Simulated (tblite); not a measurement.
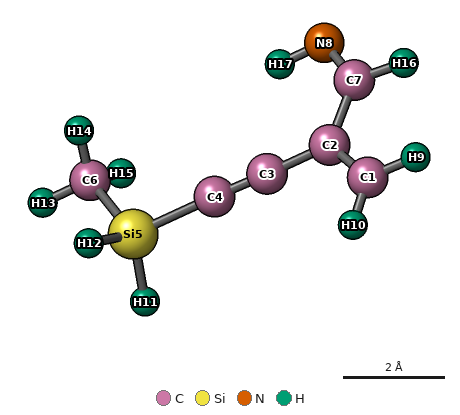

This is the input geometry for a relaxation of C₆H₉NSi. The picture is a ball-and-stick view, seen from a free direction.

Method: tblite 0.8.0, GFN2-xTB geometry optimisation, gas phase.

```xyz
17

C    -2.7347   -1.6965    0.2123
C    -2.0550   -0.5452    0.2793
C    -0.6228   -0.5521    0.1774
C     0.5642   -0.5403    0.0683
Si    2.4286   -0.5499   -0.0672
C     3.1314    1.1548    0.0622
C    -2.8137    0.7148    0.4932
N    -2.3138    1.9062    0.5985
H    -3.8197   -1.7269    0.2987
H    -2.2433   -2.6452    0.0668
H     3.0071   -1.4121    0.9841
H     2.8140   -1.1399   -1.3797
H     4.2217    1.1381   -0.0159
H     2.7520    1.8099   -0.7235
H     2.8868    1.6170    1.0322
H    -3.9130    0.6061    0.5858
H    -1.2968    1.8732    0.5108
```

Question: What does the optimiser find from here?

Answer: After 73 geometry steps the energy has fallen by 4.12 kcal/mol. The largest move after the best rigid fit is that of H17, 0.32 Å. By element the largest moves are H 0.32 Å, N 0.31 Å, C 0.20 Å, Si 0.04 Å. Among the contacts that change: Si5–C6 1.848 → 1.898 Å, C7–N8 1.296 → 1.257 Å, C7–H16 1.109 → 1.087 Å, Si5–H12 1.490 → 1.468 Å. Bond angles that change, for instance: C3–C2–C7 121.6° → 116.3°, H11–Si5–H12 107.1° → 111.2°, C4–Si5–C6 111.7° → 107.6°. Cost: 1.7 s on 1 thread of Intel(R) Xeon(R) Processor @ 2.50GHz, on a shared host.

The structure at the end:

```xyz
17

C    -2.8020   -1.7093    0.2160
C    -2.0315   -0.6169    0.2805
C    -0.6211   -0.6761    0.1591
C     0.5842   -0.6293    0.0672
Si    2.4282   -0.5842   -0.0771
C     2.9723    1.2267    0.0872
C    -2.6135    0.7227    0.4835
N    -2.0120    1.8240    0.5624
H    -3.8729   -1.6408    0.3103
H    -2.3836   -2.6908    0.0696
H     2.9867   -1.4016    1.0070
H     2.7915   -1.1255   -1.3928
H     4.0520    1.3188    0.0089
H     2.5324    1.8451   -0.6906
H     2.6754    1.6450    1.0452
H    -3.6965    0.7475    0.5740
H    -0.9966    1.7568    0.4726
```

The end point in the same view:

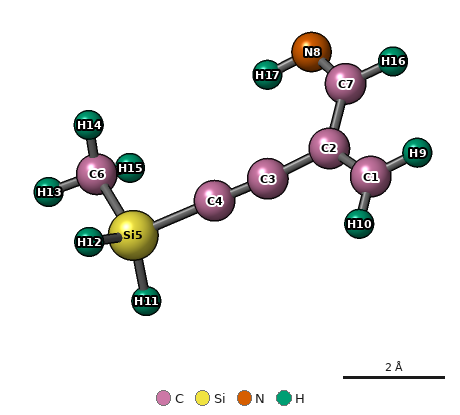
